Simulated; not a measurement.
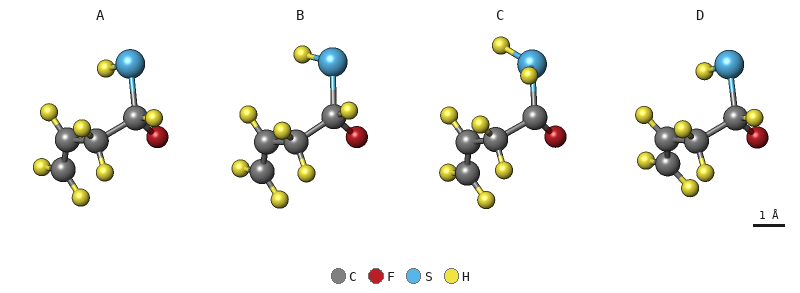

4 geometries from a converged minimum-energy path of C4H7FS, shuffled. A ball-and-stick model, seen from a free direction.

Method: RKS PBE-D4/def2-SVP. Set-up: 5 movable images; climbing image; force threshold 0.05 eV/Å; iteration limit 60; starting path through a guess of the saddle point.

Question: Which of them lies highest in energy?

Answer: C. In order along the path, whose images run from 0 to 6: D (image 1, +0.1 kcal/mol), A (image 2, +0.3 kcal/mol), B (image 3, +7.6 kcal/mol), C (image 5, +87.2 kcal/mol). A hydrogen atom shifts from one atom to another. Breaking: C–H (1.11 → 2.34 Å). Forming: H–S (2.36 → 1.36 Å).

Cost: of two timed runs behind this, the shorter took 98 s of wall time and the longer 3 min, on 2 threads of Arm Neoverse V2. The hosts were shared with other jobs. The program was a development build.
